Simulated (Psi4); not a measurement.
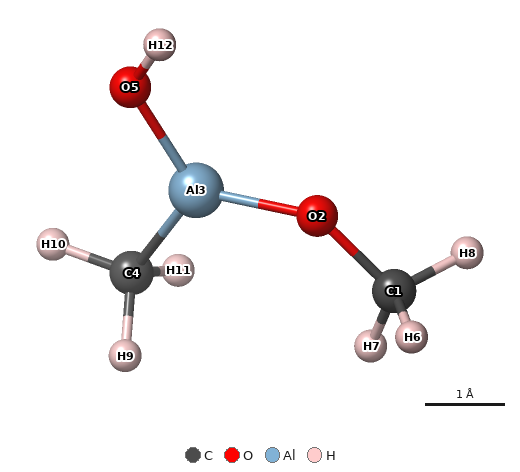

**Figure 1.** The structure (ball-and-stick view, seen at a tilt; atoms are numbered from 1 in the order of the input). Sticks mark near contacts.

## Energy and gradient calculation, with input and output: C2H7AlO2

The run: energy and gradient calculation of C2H7AlO2, SMILES C[O][Al]([CH3])[OH]. Method and program: HF/6-31G*, RHF (Psi4 1.11).

The geometry comes from this level: PBE0-D4/def2-TZVP.

**The program's output**
```
Psi4 1.11 release

gradient() will perform analytic gradient computation.

  //>>>>>>>>>>>>>>>>>>>>>>>>>>>>>>>>>>>//
  //       Guess SCF, 3-21g Basis      //
  //<<<<<<<<<<<<<<<<<<<<<<<<<<<<<<<<<<<//

   => Loading Basis Set <=

    Name: 3-21G
    Role: ORBITAL
    Keyword: BASIS

         ---------------------------------------------------------
                           SCF Castup computation
         ---------------------------------------------------------
                                   SCF
                              RHF Reference
                        1 Threads,   1525 MiB Core
         ---------------------------------------------------------

  ==> Geometry <==

    Molecular point group: c1
    Full point group: C1

    Geometry (in Angstrom), charge = 0, multiplicity = 1:

       Center              X                  Y                   Z               Mass
    ------------   -----------------  -----------------  -----------------  -----------------
         C           -1.844364335994    -0.620498816185     1.381531340914    12.000000000000
         O           -0.657564335994     0.050201183815     1.085231340914    15.994914619570
         AL           0.357735664006     0.122201183815    -0.264268659086    26.981538530000
         C            0.011735664006    -0.860898816185    -1.898568659086    12.000000000000
         O            1.731335664006     1.107601183815    -0.148968659086    15.994914619570
         H           -2.635764335994     0.096701183815     1.626031340914     1.007825032230
         H           -2.201064335994    -1.242198816185     0.549331340914     1.007825032230
         H           -1.705764335994    -1.273098816185     2.250631340914     1.007825032230
         H           -0.959464335994    -0.594798816185    -2.326068659086     1.007825032230
         H            0.777035664006    -0.660798816185    -2.651468659086     1.007825032230
         H           -0.007564335994    -1.939698816185    -1.717468659086     1.007825032230
         H            1.934535664006     1.605901183815     0.641131340914     1.007825032230

  Running in c1 symmetry.

  Rotational constants: A =      0.17922  B =      0.09185  C =      0.06213 [cm^-1]
  Rotational constants: A =   5372.76097  B =   2753.66750  C =   1862.61730 [MHz]
  Nuclear repulsion =  223.796542925983346

  Charge       = 0
  Multiplicity = 1
  Electrons    = 48
  Nalpha       = 24
  Nbeta        = 24

  ==> Algorithm <==

  SCF Algorithm Type is DF.
  DIIS enabled.
  MOM disabled.
  Fractional occupation disabled.
  Guess Type is SAD.
  Energy threshold   = 1.00e-08
  Density threshold  = 1.00e-08
  Integral threshold = 1.00e-12

  ==> Primary Basis <==

  Basis Set: 3-21G
    Blend: 3-21G
    Number of shells: 41
    Number of basis functions: 63
    Number of Cartesian functions: 63
    Spherical Harmonics?: false
    Max angular momentum: 1

   => Loading Basis Set <=

    Name: (3-21G AUX)
    Role: JKFIT
    Keyword: DF_BASIS_SCF

  ==> Integral Setup <==

  DFHelper Memory: AOs need 0.023 GiB; user supplied 1.118 GiB.
  SCF_SUBTYPE=INCORE selected. In-core MEM_DF algorithm will be used.
  Using in-core AOs.

  ==> MemDFJK: Density-Fitted J/K Matrices <==

    J tasked:                   Yes
    K tasked:                   Yes
    wK tasked:                   No
    Memory [MiB]:              1144
    Algorithm:                 Core
    Schwarz Cutoff:           1E-12
    Mask sparsity (%):       5.6941
    Fitting Condition:        1E-10

   => Auxiliary Basis Set <=

  Basis Set: (3-21G AUX)
    Blend: DEF2-UNIVERSAL-JKFIT
    Number of shells: 180
    Number of basis functions: 659
    Number of Cartesian functions: 659
    Spherical Harmonics?: false
    Max angular momentum: 4

  Minimum eigenvalue in the overlap matrix is 3.0396900799E-02.
  Reciprocal condition number of the overlap matrix is 6.9403958608E-03.
    Using symmetric orthogonalization.

  ==> Pre-Iterations <==

  SCF Guess: Superposition of Atomic Densities via on-the-fly atomic UHF (no occupation information).

   -------------------------
    Irrep   Nso     Nmo
   -------------------------
     A         63      63
   -------------------------
    Total      63      63
   -------------------------

  ==> Iterations <==

                           Total Energy        Delta E     RMS |[F,P]|

   @DF-RHF iter SAD:  -467.38827061988155   -4.67388e+02   0.00000e+00
   @DF-RHF iter   1:  -468.81310778193631   -1.42484e+00   9.99419e-03 DIIS/ADIIS
   @DF-RHF iter   2:  -468.94104855119542   -1.27941e-01   5.73354e-03 DIIS/ADIIS
   @DF-RHF iter   3:  -468.98295261813723   -4.19041e-02   5.84647e-04 DIIS/ADIIS
   @DF-RHF iter   4:  -468.98389319216705   -9.40574e-04   1.91265e-04 DIIS/ADIIS
   @DF-RHF iter   5:  -468.98398516166043   -9.19695e-05   3.76650e-05 DIIS
   @DF-RHF iter   6:  -468.98399034936750   -5.18771e-06   8.70643e-06 DIIS
   @DF-RHF iter   7:  -468.98399059674045   -2.47373e-07   3.74252e-06 DIIS
   @DF-RHF iter   8:  -468.98399064094059   -4.42001e-08   7.66884e-07 DIIS
   @DF-RHF iter   9:  -468.98399064420784   -3.26725e-09   2.07967e-07 DIIS
   @DF-RHF iter  10:  -468.98399064439758   -1.89743e-10   6.16886e-08 DIIS
   @DF-RHF iter  11:  -468.98399064442197   -2.43858e-11   1.31587e-08 DIIS
   @DF-RHF iter  12:  -468.98399064442179    1.70530e-13   2.07416e-09 DIIS
  Energy and wave function converged.

  ==> Post-Iterations <==

    Orbital Energies [Eh]
    ---------------------

    Doubly Occupied:

       1A    -58.061348     2A    -20.415011     3A    -20.404095
       4A    -11.215633     5A    -11.135778     6A     -4.863994
       7A     -3.170001     8A     -3.168144     9A     -3.167602
      10A     -1.310199    11A     -1.275847    12A     -0.923207
      13A     -0.910193    14A     -0.654843    15A     -0.630789
      16A     -0.612103    17A     -0.597310    18A     -0.541212
      19A     -0.537991    20A     -0.479304    21A     -0.468569
      22A     -0.460611    23A     -0.420551    24A     -0.412332

    Virtual:

      25A      0.127414    26A      0.145929    27A      0.205860
      28A      0.232774    29A      0.311446    30A      0.322520
      31A      0.328696    32A      0.352912    33A      0.355631
      34A      0.374894    35A      0.406141    36A      0.422378
      37A      0.426485    38A      0.491319    39A      0.594924
      40A      0.616242    41A      0.974447    42A      0.992073
      43A      0.994341    44A      1.040469    45A      1.064913
      46A      1.088225    47A      1.309752    48A      1.313149
      49A      1.321957    50A      1.338347    51A      1.348502
      52A      1.376452    53A      1.436138    54A      1.830822
      55A      1.883186    56A      1.920368    57A      1.941653
      58A      1.957129    59A      2.116100    60A      2.160074
      61A      2.405354    62A      3.184583    63A      3.362736

    Final Occupation by Irrep:
              A
    DOCC [    24 ]
    NA   [    24 ]
    NB   [    24 ]

  @DF-RHF Final Energy:  -468.98399064442179

   => Energetics <=

    Nuclear Repulsion Energy =            223.7965429259833456
    One-Electron Energy =               -1093.8877377538569817
    Two-Electron Energy =                 401.1072041834518700
    Total Energy =                       -468.9839906444217945

Computation Completed

  //>>>>>>>>>>>>>>>>>>>>>>>>>>>>>>>>>>>//
  //                 HF                //
  //<<<<<<<<<<<<<<<<<<<<<<<<<<<<<<<<<<<//

   => Loading Basis Set <=

    Name: 6-31G*
    Role: ORBITAL
    Keyword: BASIS

         ---------------------------------------------------------
                                   SCF
                              RHF Reference
                        1 Threads,   1525 MiB Core
         ---------------------------------------------------------

  ==> Geometry <==

    Molecular point group: c1
    Full point group: C1

    Geometry (in Angstrom), charge = 0, multiplicity = 1:

       Center              X                  Y                   Z               Mass
    ------------   -----------------  -----------------  -----------------  -----------------
         C           -1.844364335994    -0.620498816185     1.381531340914    12.000000000000
         O           -0.657564335994     0.050201183815     1.085231340914    15.994914619570
         AL           0.357735664006     0.122201183815    -0.264268659086    26.981538530000
         C            0.011735664006    -0.860898816185    -1.898568659086    12.000000000000
         O            1.731335664006     1.107601183815    -0.148968659086    15.994914619570
         H           -2.635764335994     0.096701183815     1.626031340914     1.007825032230
         H           -2.201064335994    -1.242198816185     0.549331340914     1.007825032230
         H           -1.705764335994    -1.273098816185     2.250631340914     1.007825032230
         H           -0.959464335994    -0.594798816185    -2.326068659086     1.007825032230
         H            0.777035664006    -0.660798816185    -2.651468659086     1.007825032230
         H           -0.007564335994    -1.939698816185    -1.717468659086     1.007825032230
         H            1.934535664006     1.605901183815     0.641131340914     1.007825032230

  Running in c1 symmetry.

  Rotational constants: A =      0.17922  B =      0.09185  C =      0.06213 [cm^-1]
  Rotational constants: A =   5372.76097  B =   2753.66750  C =   1862.61730 [MHz]
  Nuclear repulsion =  223.796542925983346

  Charge       = 0
  Multiplicity = 1
  Electrons    = 48
  Nalpha       = 24
  Nbeta        = 24

  ==> Algorithm <==

  SCF Algorithm Type is DF.
  DIIS enabled.
  MOM disabled.
  Fractional occupation disabled.
  Guess Type is SAD.
  Energy threshold   = 1.00e-08
  Density threshold  = 1.00e-08
  Integral threshold = 1.00e-12

  ==> Primary Basis <==

  Basis Set: 6-31G*
    Blend: 6-31G*
    Number of shells: 46
    Number of basis functions: 93
    Number of Cartesian functions: 93
    Spherical Harmonics?: false
    Max angular momentum: 2

   => Loading Basis Set <=

    Name: (6-31G* AUX)
    Role: JKFIT
    Keyword: DF_BASIS_SCF

  Computing basis projection from 3-21G to 6-31G*

  ==> Integral Setup <==

  DFHelper Memory: AOs need 0.045 GiB; user supplied 1.118 GiB.
  SCF_SUBTYPE=INCORE selected. In-core MEM_DF algorithm will be used.
  Using in-core AOs.

  ==> MemDFJK: Density-Fitted J/K Matrices <==

    J tasked:                   Yes
    K tasked:                   Yes
    wK tasked:                   No
    Memory [MiB]:              1144
    Algorithm:                 Core
    Schwarz Cutoff:           1E-12
    Mask sparsity (%):       1.7806
    Fitting Condition:        1E-10

   => Auxiliary Basis Set <=

  Basis Set: (6-31G* AUX)
    Blend: CC-PVDZ-JKFIT
    Number of shells: 195
    Number of basis functions: 629
    Number of Cartesian functions: 629
    Spherical Harmonics?: false
    Max angular momentum: 3

  Minimum eigenvalue in the overlap matrix is 8.2579889436E-03.
  Reciprocal condition number of the overlap matrix is 1.2654025760E-03.
    Using symmetric orthogonalization.

  ==> Pre-Iterations <==

  SCF Guess: Orbitals guess was supplied from a previous computation.

   -------------------------
    Irrep   Nso     Nmo
   -------------------------
     A         93      93
   -------------------------
    Total      93      93
   -------------------------

  ==> Iterations <==

                           Total Energy        Delta E     RMS |[F,P]|

   @DF-RHF iter   0:  -471.35436767134905   -4.71354e+02   1.61705e-02
   @DF-RHF iter   1:  -471.53442652046618   -1.80059e-01   9.87803e-04 DIIS/ADIIS
   @DF-RHF iter   2:  -471.53840269249656   -3.97617e-03   3.00381e-04 DIIS/ADIIS
   @DF-RHF iter   3:  -471.53877734112649   -3.74649e-04   1.39731e-04 DIIS/ADIIS
   @DF-RHF iter   4:  -471.53886193139402   -8.45903e-05   2.94493e-05 DIIS
   @DF-RHF iter   5:  -471.53886868857450   -6.75718e-06   9.59346e-06 DIIS
   @DF-RHF iter   6:  -471.53886949367222   -8.05098e-07   2.30556e-06 DIIS
   @DF-RHF iter   7:  -471.53886954726261   -5.35904e-08   5.36906e-07 DIIS
   @DF-RHF iter   8:  -471.53886955047631   -3.21370e-09   1.19418e-07 DIIS
   @DF-RHF iter   9:  -471.53886955059448   -1.18177e-10   5.29192e-08 DIIS
   @DF-RHF iter  10:  -471.53886955061006   -1.55751e-11   1.25547e-08 DIIS
   @DF-RHF iter  11:  -471.53886955061103   -9.66338e-13   2.93722e-09 DIIS
  Energy and wave function converged.

  ==> Post-Iterations <==

    Orbital Energies [Eh]
    ---------------------

    Doubly Occupied:

       1A    -58.446396     2A    -20.533505     3A    -20.532504
       4A    -11.271842     5A    -11.194245     6A     -4.872368
       7A     -3.188426     8A     -3.186626     9A     -3.185109
      10A     -1.317662    11A     -1.288550    12A     -0.919905
      13A     -0.909502    14A     -0.668916    15A     -0.639965
      16A     -0.612943    17A     -0.604794    18A     -0.541011
      19A     -0.538971    20A     -0.504238    21A     -0.484903
      22A     -0.464870    23A     -0.434572    24A     -0.420195

    Virtual:

      25A      0.118470    26A      0.119798    27A      0.174720
      28A      0.194294    29A      0.281223    30A      0.283439
      31A      0.298778    32A      0.309569    33A      0.329002
      34A      0.344194    35A      0.371086    36A      0.387790
      37A      0.390208    38A      0.431831    39A      0.530804
      40A      0.544365    41A      0.679233    42A      0.709175
      43A      0.735868    44A      0.799072    45A      0.804532
      46A      0.858051    47A      0.882395    48A      0.915897
      49A      0.938916    50A      1.072115    51A      1.117074
      52A      1.129854    53A      1.136162    54A      1.179439
      55A      1.196681    56A      1.236775    57A      1.264979
      58A      1.274453    59A      1.285601    60A      1.287786
      61A      1.343396    62A      1.372138    63A      1.373500
      64A      1.479262    65A      1.522837    66A      1.545723
      67A      1.668821    68A      1.830674    69A      1.833365
      70A      1.962056    71A      2.027490    72A      2.081479
      73A      2.098114    74A      2.168823    75A      2.254600
      76A      2.284025    77A      2.334391    78A      2.438962
      79A      2.500210    80A      2.518139    81A      2.521092
      82A      2.557381    83A      2.611509    84A      2.612866
      85A      2.749229    86A      2.830622    87A      2.875109
      88A      2.990297    89A      3.187009    90A      4.159087
      91A      4.297427    92A      4.621251    93A      4.669335

    Final Occupation by Irrep:
              A
    DOCC [    24 ]
    NA   [    24 ]
    NB   [    24 ]

  @DF-RHF Final Energy:  -471.53886955061103

   => Energetics <=

    Nuclear Repulsion Energy =            223.7965429259833456
    One-Electron Energy =               -1097.1467885479548841
    Two-Electron Energy =                 401.8113760713605416
    Total Energy =                       -471.5388695506110253

Computation Completed

Properties will be evaluated at   0.000000,   0.000000,   0.000000 [a0]

Properties computed using the SCF density matrix

 Multipole Moments:

 ------------------------------------------------------------------------------------
     Multipole            Electronic (a.u.)      Nuclear  (a.u.)        Total (a.u.)
 ------------------------------------------------------------------------------------

 L = 1.  Multiply by 2.5417464519 to convert [e a0] to [Debye]
 Dipole X            :          4.3193652           -4.8246373           -0.5052721
 Dipole Y            :          3.6123626           -3.8651384           -0.2527759
 Dipole Z            :          1.4770365           -1.2765018            0.2005348
 Magnitude           :                                                    0.5995079

 ------------------------------------------------------------------------------------

	total time  =          1 seconds =       0.02 minutes

         ------------------------------------------------------------
                                   SCF GRAD
         ------------------------------------------------------------

  ==> Geometry <==

    Molecular point group: c1
    Full point group: C1

    Geometry (in Angstrom), charge = 0, multiplicity = 1:

       Center              X                  Y                   Z               Mass
    ------------   -----------------  -----------------  -----------------  -----------------
         C           -1.844364335994    -0.620498816185     1.381531340914    12.000000000000
         O           -0.657564335994     0.050201183815     1.085231340914    15.994914619570
         AL           0.357735664006     0.122201183815    -0.264268659086    26.981538530000
         C            0.011735664006    -0.860898816185    -1.898568659086    12.000000000000
         O            1.731335664006     1.107601183815    -0.148968659086    15.994914619570
         H           -2.635764335994     0.096701183815     1.626031340914     1.007825032230
         H           -2.201064335994    -1.242198816185     0.549331340914     1.007825032230
         H           -1.705764335994    -1.273098816185     2.250631340914     1.007825032230
         H           -0.959464335994    -0.594798816185    -2.326068659086     1.007825032230
         H            0.777035664006    -0.660798816185    -2.651468659086     1.007825032230
         H           -0.007564335994    -1.939698816185    -1.717468659086     1.007825032230
         H            1.934535664006     1.605901183815     0.641131340914     1.007825032230

  Nuclear repulsion =  223.796542925983346

  ==> Basis Set <==

  Basis Set: 6-31G*
    Blend: 6-31G*
    Number of shells: 46
    Number of basis functions: 93
    Number of Cartesian functions: 93
    Spherical Harmonics?: false
    Max angular momentum: 2

  ==> DFJKGrad: Density-Fitted SCF Gradients <==

    Gradient:                    1
    J tasked:                  Yes
    K tasked:                  Yes
    wK tasked:                  No
    Integrals threads:           1
    Memory [MiB]:             1144
    Schwarz Cutoff:          1E-12
    Fitting Condition:       1E-10

   => Auxiliary Basis Set <=

  Basis Set: (6-31G* AUX)
    Blend: CC-PVDZ-JKFIT
    Number of shells: 195
    Number of basis functions: 629
    Number of Cartesian functions: 629
    Spherical Harmonics?: false
    Max angular momentum: 3

  -Total Gradient:
     Atom            X                  Y                   Z
    ------   -----------------  -----------------  -----------------
       1        0.003347827163     0.001109410147    -0.002523357940
       2        0.006274528013     0.003413229493    -0.001879835729
       3       -0.002147866735    -0.002790555168    -0.002857699042
       4        0.002055971955     0.004572009873     0.006867809463
       5       -0.003138363163    -0.007360464897    -0.011489119631
       6       -0.005560976088     0.004166547347     0.001821684313
       7       -0.003039090304    -0.004240753480    -0.004769256595
       8        0.000223337961    -0.004349075701     0.005693162965
       9       -0.003770951533     0.001517472842    -0.000529239586
      10        0.003440144977     0.001271375703    -0.002524672310
      11       -0.000085167156    -0.003677907780     0.001790941554
      12        0.002400604909     0.006368711623     0.010399582537

	total time  =          1 seconds =       0.02 minutes

    Psi4 run time: 0:00:01.89
```

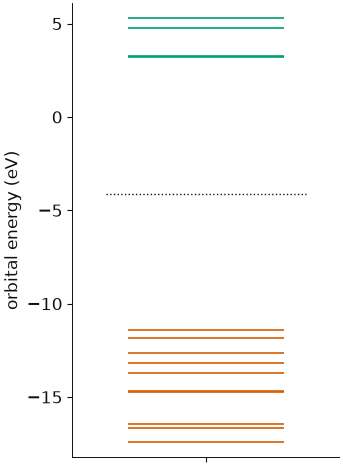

**Figure 2.** Orbital energies near the frontier; the dotted line parts filled from empty levels, and levels within 0.02 eV of each other stand side by side. Highest filled −11.43 eV, lowest empty 3.22 eV, 14.65 eV apart.

This output came from the following input.

**Input (job.in)**
```
memory 1.6 GB

molecule {
  C     -1.404700    -0.274300     1.507100
  O     -0.217900     0.396400     1.210800
  Al     0.797400     0.468400    -0.138700
  C      0.451400    -0.514700    -1.773000
  O      2.171000     1.453800    -0.023400
  H     -2.196100     0.442900     1.751600
  H     -1.761400    -0.896000     0.674900
  H     -1.266100    -0.926900     2.376200
  H     -0.519800    -0.248600    -2.200500
  H      1.216700    -0.314600    -2.525900
  H      0.432100    -1.593500    -1.591900
  H      2.374200     1.952100     0.766700
  symmetry c1
}

set basis 6-31G*
set scf_type df
set basis_guess true

e = gradient("hf")
```

Launch command:
```bash
psi4 job.in job.out -n 1
```

**Results in brief**

| quantity | value |
| --- | --- |
| outcome | converged |
| total energy | −471.538870 hartree |
| basis functions | 93 |
| largest force | 0.720 eV/Å |
| HOMO | −11.43 eV |
| LUMO | 3.22 eV |
| dipole moment | 1.52 D |
| hardware | 1 thread of Intel Xeon (Granite Rapids), 64 GiB of memory available, shared host |
| wall time | 2.6 s |
| peak memory | 0.26 GiB |
